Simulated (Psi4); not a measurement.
CH$_{4}$Zn: polarizability calculation

- system: CH$_{4}$Zn, SMILES [H][Zn][CH3]
- method: PBE/cc-pVQZ, RKS (Psi4 1.11)

The geometry comes from this level: GFN2-xTB.

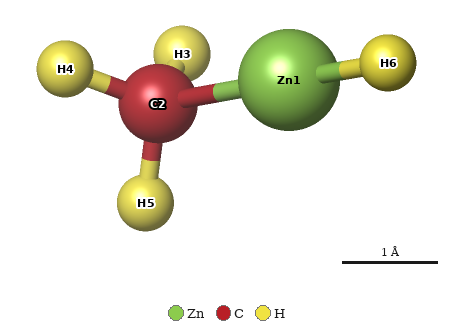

**Figure 1.** The input geometry (ball-and-stick view, seen at a tilt; atoms are numbered from 1 in the order of the input). Sticks mark near contacts. Bond lengths as drawn: C–H 1.09 Å, C–Zn 2.01 Å and H–Zn 1.54 Å.

### Input (run.py)
```python
import psi4

psi4.set_memory(1600000000)
psi4.set_num_threads(1)
psi4.core.set_output_file('output.dat', False)

mol = psi4.geometry("""
0 1
Zn    -0.02643727     0.02413180    -2.43699081
C      0.00402512     0.00100155     1.35585960
H     -0.82359934     1.69446072     2.17207010
H      1.90567541    -0.13426504     2.12025381
H     -1.04326110    -1.58432749     2.13830070
H     -0.01638393    -0.00102045    -5.34951230
units bohr
symmetry c1
""")

psi4.set_options({
    'basis': 'cc-pVQZ',
    'puream': True,
    'scf_type': 'df',
    'dft_radial_points': 99,
    'dft_spherical_points': 590,
})

e_tot = psi4.properties('PBE', properties=['dipole_polarizabilities'])
print(f'PBE energy: {e_tot:.10f} Eh')
```

Hardware: 1 thread of Intel Xeon @ 2.90GHz (Ice Lake), 16 GiB of memory available, shared host.

Run as:
```bash
python run.py
```

### Log
```
=> Loading Basis Set <=

    Name: CC-PVQZ
    Role: ORBITAL
    Keyword: BASIS

         ---------------------------------------------------------
                                   SCF
                              RKS Reference
                        1 Threads,   1525 MiB Core
         ---------------------------------------------------------

  ==> Geometry <==

    Molecular point group: c1
    Full point group: C1

    Geometry (in Bohr), charge = 0, multiplicity = 1:

       Center              X                  Y                   Z               Mass
    ------------   -----------------  -----------------  -----------------  -----------------
         ZN          -0.006187207078     0.005004907364    -0.705699178566    63.929142010000
         C            0.024275182922    -0.018125342636     3.087151231434    12.000000000000
         H           -0.803349277078     1.675333827364     3.903361731434     1.007825032230
         H            1.925925472922    -0.153391932636     3.851545441434     1.007825032230
         H           -1.023011037078    -1.603454382636     3.869592331434     1.007825032230
         H            0.003866132922    -0.020147342636    -3.618220668566     1.007825032230

  Running in c1 symmetry.

  Rotational constants: A =      5.53029  B =      0.28632  C =      0.28632 [cm^-1]
  Rotational constants: A = 165793.84684  B =   8583.66269  C =   8583.58261 [MHz]
  Nuclear repulsion =   86.865248056629056

  Charge       = 0
  Multiplicity = 1
  Electrons    = 40
  Nalpha       = 20
  Nbeta        = 20

  ==> Algorithm <==

  SCF Algorithm Type is DF.
  DIIS enabled.
  MOM disabled.
  Fractional occupation disabled.
  Guess Type is SAD.
  Energy threshold   = 1.00e-06
  Density threshold  = 1.00e-06
  Integral threshold = 1.00e-12

  ==> Primary Basis <==

  Basis Set: CC-PVQZ
    Blend: CC-PVQZ
    Number of shells: 81
    Number of basis functions: 279
    Number of Cartesian functions: 350
    Spherical Harmonics?: true
    Max angular momentum: 5

  ==> DFT Potential <==

   => LibXC <=

    Version 7.1.2

   => Composite Functional: PBE <=

    PBE GGA Exchange-Correlation Functional

    Deriv               =              1
    GGA                 =           TRUE
    Meta                =          FALSE

    Exchange Hybrid     =          FALSE
    MP2 Hybrid          =          FALSE

   => Exchange Functionals <=

    1.0000     XC_GGA_X_PBE

   => Correlation Functionals <=

    1.0000     XC_GGA_C_PBE

   => LibXC Density Thresholds  <==

    XC_GGA_C_PBE:  1.00E-12
    XC_GGA_X_PBE:  1.00E-15

   => Molecular Quadrature <=

    Radial Scheme          =       TREUTLER
    Pruning Scheme         =           NONE
    Nuclear Scheme         =       TREUTLER

    Blocking Scheme        =         OCTREE
    BS radius alpha        =              1
    Pruning alpha          =              1
    Radial Points          =             99
    Spherical Points       =            590
    Total Points           =         335995
    Total Blocks           =           2486
    Max Points             =            256
    Max Functions          =            279
    Weights Tolerance      =       1.00E-15

   => Loading Basis Set <=

    Name: (CC-PVQZ AUX)
    Role: JKFIT
    Keyword: DF_BASIS_SCF

  ==> Integral Setup <==

  DFHelper Memory: AOs need 0.341 GiB; user supplied 0.341 GiB.
  SCF_SUBTYPE=INCORE selected. In-core MEM_DF algorithm will be used.
  Using in-core AOs.

  ==> MemDFJK: Density-Fitted J/K Matrices <==

    J tasked:                   Yes
    K tasked:                    No
    wK tasked:                   No
    Memory [MiB]:               349
    Algorithm:                 Core
    Schwarz Cutoff:           1E-12
    Mask sparsity (%):       5.1952
    Fitting Condition:        1E-10

   => Auxiliary Basis Set <=

  Basis Set: (CC-PVQZ AUX)
    Blend: CC-PVQZ-JKFIT + DEF2-UNIVERSAL-JKFIT
    Number of shells: 138
    Number of basis functions: 574
    Number of Cartesian functions: 783
    Spherical Harmonics?: true
    Max angular momentum: 6

  Cached 33.3% of DFT collocation blocks in 0.649 [GiB].

  Minimum eigenvalue in the overlap matrix is 1.5602760711E-04.
  Reciprocal condition number of the overlap matrix is 1.8301128368E-05.
    Using symmetric orthogonalization.

  ==> Pre-Iterations <==

  SCF Guess: Superposition of Atomic Densities via on-the-fly atomic UHF (no occupation information).

   -------------------------
    Irrep   Nso     Nmo
   -------------------------
     A        279     279
   -------------------------
    Total     279     279
   -------------------------

  ==> Iterations <==

                           Total Energy        Delta E     RMS |[F,P]|

   @DF-RKS iter SAD: -1816.65489222936048   -1.81665e+03   0.00000e+00
   @DF-RKS iter   1: -1816.46349411842630    1.91398e-01   1.73139e-02 ADIIS/DIIS
   @DF-RKS iter   2: -1767.33760406425540    4.91259e+01   3.70457e-02 ADIIS/DIIS
   @DF-RKS iter   3: -1816.86418491112295   -4.95266e+01   8.24067e-03 ADIIS/DIIS
   @DF-RKS iter   4: -1816.47664288115766    3.87542e-01   6.68229e-03 ADIIS/DIIS
   @DF-RKS iter   5: -1818.98847466655843   -2.51183e+00   3.73798e-03 ADIIS/DIIS
   @DF-RKS iter   6: -1819.54771124335639   -5.59237e-01   1.47862e-03 ADIIS/DIIS
   @DF-RKS iter   7: -1819.61734444673698   -6.96332e-02   4.11886e-04 ADIIS/DIIS
   @DF-RKS iter   8: -1819.62233810148587   -4.99365e-03   1.01283e-04 ADIIS/DIIS
   @DF-RKS iter   9: -1819.62291916978120   -5.81068e-04   3.07563e-05 DIIS
   @DF-RKS iter  10: -1819.62293730475494   -1.81350e-05   9.12572e-06 DIIS
   @DF-RKS iter  11: -1819.62294033027638   -3.02552e-06   2.28137e-06 DIIS
   @DF-RKS iter  12: -1819.62294040810457   -7.78282e-08   7.42187e-07 DIIS
  Energy and wave function converged.

  ==> Post-Iterations <==

   Electrons on quadrature grid:
      Ntotal   =   39.9999997651 ; deviation = -2.349e-07

    Orbital Energies [Eh]
    ---------------------

    Doubly Occupied:

       1A   -345.690922     2A    -41.643960     3A    -36.710359
       4A    -36.710358     5A    -36.708293     6A     -9.856474
       7A     -4.622444     8A     -3.056728     9A     -3.056726
      10A     -3.049739    11A     -0.604598    12A     -0.430587
      13A     -0.416848    14A     -0.416833    15A     -0.415269
      16A     -0.415263    17A     -0.334876    18A     -0.334815
      19A     -0.295712    20A     -0.235016

    Virtual:

      21A     -0.038840    22A     -0.038735    23A     -0.017147
      24A      0.039777    25A      0.055837    26A      0.076278
      27A      0.076365    28A      0.117070    29A      0.125715
      30A      0.125997    31A      0.185583    32A      0.185938
      33A      0.226720    34A      0.245256    35A      0.273334
      36A      0.273936    37A      0.335874    38A      0.337147
      39A      0.346102    40A      0.351556    41A      0.351729
      42A      0.371434    43A      0.451477    44A      0.505020
      45A      0.506706    46A      0.533833    47A      0.566827
      48A      0.566986    49A      0.584200    50A      0.655516
      51A      0.667648    52A      0.669521    53A      0.731801
      54A      0.754882    55A      0.755782    56A      0.771696
      57A      0.806278    58A      0.807559    59A      0.906609
      60A      0.913102    61A      0.915022    62A      0.978687
      63A      0.978870    64A      0.998973    65A      1.120691
      66A      1.261143    67A      1.261316    68A      1.316773
      69A      1.317327    70A      1.356153    71A      1.383343
      72A      1.385158    73A      1.452803    74A      1.633491
      75A      1.647191    76A      1.648079    77A      1.720481
      78A      1.748463    79A      1.748911    80A      1.759972
      81A      1.772976    82A      1.776887    83A      1.869164
      84A      1.869258    85A      1.887422    86A      1.890125
      87A      1.899220    88A      1.977170    89A      2.033124
      90A      2.078052    91A      2.079709    92A      2.096546
      93A      2.213195    94A      2.215412    95A      2.259505
      96A      2.260165    97A      2.310856    98A      2.311927
      99A      2.330701   100A      2.374490   101A      2.375079
     102A      2.378379   103A      2.402558   104A      2.448639
     105A      2.450193   106A      2.490926   107A      2.547294
     108A      2.548700   109A      2.621017   110A      2.663345
     111A      2.670997   112A      2.709100   113A      2.732824
     114A      2.741797   115A      2.859090   116A      2.937180
     117A      2.969509   118A      3.064724   119A      3.064982
     120A      3.067349   121A      3.153968   122A      3.154521
     123A      3.172242   124A      3.273073   125A      3.273854
     126A      3.280955   127A      3.444572   128A      3.550307
     129A      3.550526   130A      3.678840   131A      3.795089
     132A      3.795577   133A      3.905484   134A      4.492812
     135A      4.493267   136A      4.738452   137A      4.738562
     138A      4.986440   139A      4.987105   140A      5.077823
     141A      5.091350   142A      5.091529   143A      5.212869
     144A      5.292136   145A      5.427946   146A      5.429735
     147A      5.568769   148A      5.663986   149A      5.665087
     150A      5.732455   151A      5.732456   152A      5.747484
     153A      5.747512   154A      5.826209   155A      5.827148
     156A      5.902278   157A      5.950553   158A      5.977861
     159A      5.977866   160A      5.999766   161A      6.000161
     162A      6.063803   163A      6.064825   164A      6.102247
     165A      6.120845   166A      6.121580   167A      6.203079
     168A      6.360440   169A      6.457005   170A      6.500408
     171A      6.501032   172A      6.600476   173A      6.652493
     174A      6.652593   175A      6.713174   176A      6.895198
     177A      7.258020   178A      7.258247   179A      7.288420
     180A      7.339439   181A      7.339593   182A      7.354966
     183A      7.443499   184A      7.488312   185A      7.489785
     186A      7.495229   187A      7.498392   188A      7.587431
     189A      7.616977   190A      7.617074   191A      7.743055
     192A      7.749908   193A      7.750155   194A      7.889359
     195A      7.889424   196A      7.891013   197A      7.892541
     198A      7.912106   199A      7.982927   200A      7.984792
     201A      8.012973   202A      8.015324   203A      8.105077
     204A      8.106335   205A      8.155915   206A      8.202009
     207A      8.206111   208A      8.206442   209A      8.312197
     210A      8.312197   211A      8.322147   212A      8.325843
     213A      8.358041   214A      8.367272   215A      8.367535
     216A      8.458663   217A      8.460235   218A      8.465766
     219A      8.505608   220A      8.507824   221A      8.663500
     222A      8.772646   223A      8.773034   224A      8.852894
     225A      8.880643   226A      8.880673   227A      8.893557
     228A      8.894246   229A      8.960925   230A      9.205706
     231A      9.214351   232A      9.217679   233A      9.650535
     234A      9.670150   235A      9.670813   236A      9.902116
     237A      9.902702   238A     10.060200   239A     10.155737
     240A     10.157330   241A     10.360520   242A     10.648574
     243A     10.901291   244A     12.220717   245A     12.223457
     246A     12.611084   247A     14.425709   248A     14.426397
     249A     14.777186   250A     14.777467   251A     15.951336
     252A     22.832659   253A     22.832659   254A     22.836269
     255A     22.836294   256A     22.838729   257A     22.838739
     258A     22.841250   259A     22.841266   260A     22.848621
     261A     22.848639   262A     22.859232   263A     25.127520
     264A     25.163911   265A     25.177166   266A     25.215227
     267A     25.215694   268A     25.434040   269A     25.434472
     270A     25.836078   271A     28.517514   272A     28.517517
     273A     28.521956   274A     28.521980   275A     28.533885
     276A     28.534073   277A     28.607656   278A     28.607712
     279A     28.776212

    Final Occupation by Irrep:
              A
    DOCC [    20 ]
    NA   [    20 ]
    NB   [    20 ]

  @DF-RKS Final Energy: -1819.62294040810457

   => Energetics <=

    Nuclear Repulsion Energy =             86.8652480566290564
    One-Electron Energy =               -2708.5164873045232525
    Two-Electron Energy =                 879.6757619363547747
    DFT Exchange-Correlation Energy =     -77.6474630965650476
    Empirical Dispersion Energy =           0.0000000000000000
    VV10 Nonlocal Energy =                  0.0000000000000000
    Total Energy =                      -1819.6229404081045686

Computation Completed

Properties will be evaluated at   0.000000,   0.000000,   0.000000 [a0]

Properties computed using the PBE density matrix

 Multipole Moments:

 ------------------------------------------------------------------------------------
     Multipole            Electronic (a.u.)      Nuclear  (a.u.)        Total (a.u.)
 ------------------------------------------------------------------------------------

 L = 1.  Multiply by 2.5417464519 to convert [e a0] to [Debye]
 Dipole X            :         -0.0691915            0.0634662           -0.0057253
 Dipole Y            :          0.0682586           -0.0602647            0.0079940
 Dipole Z            :         -5.1928695            5.3582109            0.1653413
 Magnitude           :                                                    0.1656334

 ------------------------------------------------------------------------------------

         ---------------------------------------------------------
                       CPSCF Linear Response Solver
         ---------------------------------------------------------

   ==> Requested Responses <==

    Dipole polarizabilities

   ==> Coupled-Perturbed RKS Solver <==

    Maxiter             =         100
    Convergence         =   1.000E-06
    Number of equations =           3
   -----------------------------------------------------
     Iter   Residual RMS      Max RMS  Remain  Time [s]
   -----------------------------------------------------
    Guess      3.018e+00    3.145e+00       3        12
        1      1.041e+00    1.247e+00       3        23
        2      2.658e-01    4.692e-01       3        35
        3      1.064e-01    2.454e-01       3        46
        4      2.813e-02    4.983e-02       3        58
        5      6.173e-03    8.953e-03       3        69
        6      1.489e-03    2.311e-03       3        81
        7      2.157e-04    3.084e-04       3        93
        8      4.154e-05    6.347e-05       3       104
        9      8.466e-06    1.627e-05       3       115
       10      1.675e-06    2.535e-06       3       127
       11      2.413e-07    4.334e-07       0       138
   -----------------------------------------------------

    Solver has converged.

   ==> Response Properties <==

    => Dipole polarizabilities <=

              X          Y          Z
    ----- ---------- ---------- ----------
      X     34.62756    0.00129    0.11979
      Y      0.00129   34.62855   -0.06648
      Z      0.11979   -0.06648   57.29359

	total time  =        226 seconds =       3.77 minutes
```

### Standard output
```
PBE energy: -1819.6229404081 Eh
```

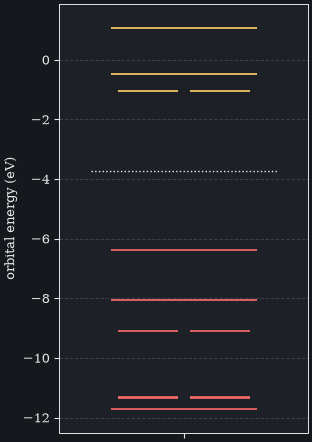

**Figure 2.** Orbital energies near the frontier; the dotted line parts filled from empty levels, and levels within 0.02 eV of each other stand side by side. Highest filled −6.40 eV, lowest empty −1.06 eV, 5.34 eV apart.

### Results in brief

| quantity | value |
| --- | --- |
| outcome | converged |
| total energy | −1819.622940 hartree |
| basis functions | 279 |
| HOMO | −6.40 eV |
| LUMO | −1.06 eV |
| dipole moment | 0.42 D |
| wall time | 3.8 min |
| peak memory | 2 GiB |
